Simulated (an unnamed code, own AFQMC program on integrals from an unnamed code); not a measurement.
# AlBCl (doublet): AFQMC on the coupled-cluster ladder at distance B1–Al2 = 2.149 Å, cc-pVDZ, part 2 of 2

unnamed code, Gaussian basis, and an in-house AFQMC program on its integrals; all values are calculated; cc-pVDZ, frozen cores. Earlier steps stand in the parts before.

### Step 13. Phaseless AFQMC, CISD trial on ROHF

It reads the integrals that the CCSD(T) run on this determinant wrote.

Command:

```sh
> afqmc ham --method phaseless --trial cisd --walkers 60 --populations 1 --least-time 40 --time-step 0.005 --steps-per-block 50 --equilibration-blocks 28 --max-blocks 300 --target-error 0.00043 --factor-cut 1e-05 --start spin_pure --seed 553 --release-times 0.24,0.51,0.99,1.62,2.4 --release-step 0.03 --release-every 4 --taylor-order 6
```

Log:

```text
orbitals 39  electrons 7 6  factors 289 of 509
reference energy -725.99922489 Eh
CCSD correlation -0.28796076 Eh in 21 cycles, weight of the determinant in the CISD state 0.7851
energy of the start -726.287186 Eh
 block  time / (1/Eh)  mean weight  energy / Eh
     1     0.250  1.0007  -726.280930
     2     0.500  0.9996  -726.281160
     3     0.750  1.0011  -726.281046
     4     1.000  0.9996  -726.288206
     5     1.250  1.0025  -726.291040
     6     1.500  0.9984  -726.293889
     7     1.750  0.9993  -726.294859
     8     2.000  1.0000  -726.289858
     9     2.250  1.0004  -726.287179
    10     2.500  1.0021  -726.291067
    17     4.250  1.0005  -726.293226
    25     6.250  1.0008  -726.292599
    33     8.250  1.0004  -726.310812
    41    10.250  0.9993  -726.285889
    49    12.250  0.9984  -726.303539
    57    14.250  1.0019  -726.295360
    65    16.250  0.9997  -726.286914
    73    18.250  1.0004  -726.292678
    81    20.250  1.0002  -726.296261
    89    22.250  0.9998  -726.301587
    97    24.250  0.9993  -726.295322
   105    26.250  0.9990  -726.302549
   113    28.250  1.0001  -726.294389
   121    30.250  1.0009  -726.298006
   129    32.250  1.0016  -726.296037
   137    34.250  0.9990  -726.291549
   145    36.250  1.0010  -726.285703
   153    38.250  1.0028  -726.293162
   161    40.250  1.0007  -726.296161
   169    42.250  0.9990  -726.287318
   177    44.250  1.0027  -726.296876
   185    46.250  1.0019  -726.297366
   193    48.250  1.0024  -726.300514
   201    50.250  0.9987  -726.295830
   209    52.250  1.0002  -726.292899
   217    54.250  0.9994  -726.309013
   225    56.250  1.0025  -726.302534
   233    58.250  1.0016  -726.302449
   241    60.250  1.0015  -726.300628
   249    62.250  0.9997  -726.284608
   257    64.250  1.0007  -726.293656
   265    66.250  1.0018  -726.308686
   273    68.250  0.9998  -726.302461
   281    70.250  0.9994  -726.292230
   289    72.250  0.9989  -726.304267
   297    74.250  0.9951  -726.303981
   305    76.250  0.9982  -726.301466
   313    78.250  1.0006  -726.300194
   321    80.250  0.9976  -726.293167
blocks merged  error / Eh  count
     1  0.000393  300
     2  0.000489  150
     4  0.000598  75
     8  0.000705  37
    16  0.000895  18
    32  0.001096  9
released: time / (1/Eh)  energy / Eh  error  mean overlap
  0.24  -726.298592  0.000775  0.9980
  0.51  -726.300011  0.000616  0.9895
  0.99  -726.300745  0.000573  0.9815
  1.62  -726.300805  0.000867  0.9783
  2.40  -726.298204  0.000982  1.0041
energy -726.298167 +/- 0.000895 Eh
```

Energy -19763.5799 ± 0.0243 eV. The run doesn't count as converged. Caveats: constraint bias not in the error; error not settled; error above the target. The error still grows with block length (0.0192 to 0.0298 eV), so the bar may be too small.

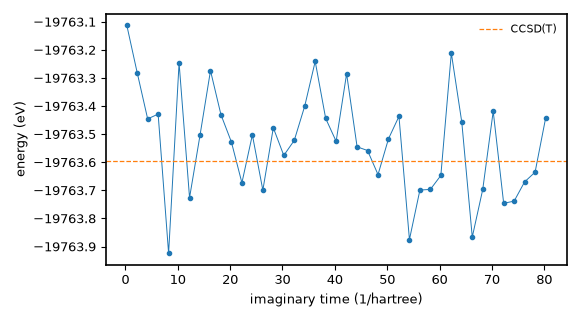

Block energies along the walk.

### Step 14. Phaseless AFQMC, single-determinant trial on ROHF

It reads the integrals that the CCSD(T) run on this determinant wrote.

Command:

```sh
> afqmc ham --method phaseless --trial hf --walkers 120 --populations 1 --least-time 40 --time-step 0.005 --steps-per-block 20 --equilibration-blocks 112 --max-blocks 600 --target-error 0.00129 --factor-cut 1e-05 --start spin_pure --seed 9710 --taylor-order 6
```

Log:

```text
orbitals 39  electrons 7 6  factors 289 of 509
reference energy -725.99922489 Eh
CCSD correlation -0.28796076 Eh in 21 cycles, weight of the determinant in the CISD state 0.7851
energy of the start -725.999225 Eh
 block  time / (1/Eh)  mean weight  energy / Eh
     1     0.100  1.0011  -726.051868
     2     0.200  1.0015  -726.087020
     3     0.300  1.0017  -726.117149
     4     0.400  1.0029  -726.146773
     5     0.500  1.0032  -726.167442
     6     0.600  0.9999  -726.183241
     7     0.700  1.0014  -726.200964
     8     0.800  1.0018  -726.217456
     9     0.900  1.0011  -726.231376
    10     1.000  1.0016  -726.225359
    18     1.800  0.9995  -726.246229
    35     3.500  1.0006  -726.253380
    52     5.200  1.0017  -726.256727
    69     6.900  0.9998  -726.284715
    86     8.600  0.9993  -726.288106
   103    10.300  1.0009  -726.299805
   120    12.000  1.0002  -726.290293
   137    13.700  0.9976  -726.312552
   154    15.400  1.0013  -726.281270
   171    17.100  1.0014  -726.261480
   188    18.800  1.0005  -726.279862
   205    20.500  1.0003  -726.278542
   222    22.200  1.0004  -726.290078
   239    23.900  0.9996  -726.262645
   256    25.600  0.9994  -726.276863
   273    27.300  1.0014  -726.290638
   290    29.000  0.9992  -726.286159
   307    30.700  0.9997  -726.303260
   324    32.400  0.9983  -726.316999
   341    34.100  0.9996  -726.309050
   358    35.800  1.0008  -726.279386
   375    37.500  0.9988  -726.291470
   392    39.200  1.0003  -726.286732
   409    40.900  1.0024  -726.280369
   426    42.600  0.9996  -726.304693
   443    44.300  1.0001  -726.365316
   460    46.000  0.9990  -726.295895
   477    47.700  0.9985  -726.272840
   494    49.400  0.9994  -726.277619
   511    51.100  0.9984  -726.272085
   528    52.800  1.0005  -726.302960
   545    54.500  1.0012  -726.284935
   562    56.200  1.0006  -726.261161
   579    57.900  1.0001  -726.309188
   596    59.600  0.9998  -726.281821
   613    61.300  1.0016  -726.301097
   630    63.000  0.9986  -726.285602
   647    64.700  0.9969  -726.303933
   664    66.400  1.0004  -726.312622
   681    68.100  0.9997  -726.302054
   698    69.800  0.9998  -726.254093
blocks merged  error / Eh  count
     1  0.000830  600
     2  0.001094  300
     4  0.001431  150
     8  0.001783  75
    16  0.002089  37
    32  0.002545  18
    64  0.003053  9
energy -726.291316 +/- 0.002545 Eh
```

Energy -19763.3935 ± 0.0693 eV. Caveats: constraint bias not in the error; error above the target.

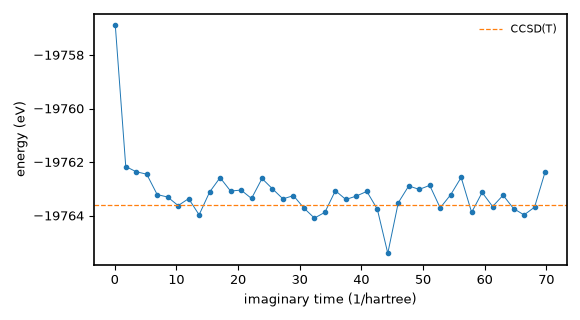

Block energies along the walk.

### Step 15. All levels side by side

On the UHF determinant, counted from CCSD(T) (a yardstick, not exact):

```csv
level,energy (eV),from CCSD(T) (kcal/mol),statistical error (kcal/mol)
HF,-19756.4114,+163.69,
MP2,-19762.0689,+33.23,
CCSD,-19763.2513,+5.96,
CCSD(T),-19763.5098,0.00,
"Phaseless AFQMC, CISD trial, step 0.005, 60 walkers",-19763.6101,-2.31,0.67
"Free-projection AFQMC, CISD trial, step 0.03, 60 walkers",-19763.6131,-2.38,0.73
```

On the ROHF determinant, counted from CCSDT(Q) (a yardstick, not exact):

```
                                                             level  energy (eV)  from CCSDT(Q) (kcal/mol)  statistical error (kcal/mol)
                                                                HF  -19755.4453                   +189.91
                                                               MP2  -19762.1036                    +36.36
                                                              CCSD  -19763.2811                     +9.21
                                                           CCSD(T)  -19763.5937                     +2.00
                                                          CCSDT(Q)  -19763.6804                      0.00
Phaseless AFQMC, single-determinant trial, step 0.005, 120 walkers  -19763.3935                     +6.62                          1.60
```

The functionals' totals stand on their own zeros and serve differences with other points: PBE -19782.815 eV; r2SCAN -19790.795 eV; PBE0 -19784.530 eV; B3LYP -19793.723 eV; wB97M-V -19791.366 eV; B2PLYP -19784.631 eV.

### Step 16. What came out

This closing draws on all 2 parts.

| quantity | value |
| --- | --- |
| Phaseless AFQMC, CISD trial on UHF from CCSD(T) | -2.31 ± 0.67 kcal/mol |
| Free-projection AFQMC, CISD trial on UHF from CCSD(T) | -2.38 ± 0.73 kcal/mol |
| CCSD(T) on ROHF from CCSDT(Q) | +2.00 kcal/mol |
| Phaseless AFQMC, single-determinant trial on ROHF from CCSDT(Q) | +6.62 ± 1.60 kcal/mol |

**Reading.** On UHF the phaseless walk with the CISD trial lies -2.31 kcal/mol from CCSD(T), 3 times its error bar. Free projection has no constraint; at the last time it gives -2.38 ± 0.73 kcal/mol, and from a start that isn't spin pure other spins can mix in. Error bars are statistical and leave out the constraint, the time step and what remains of the start.
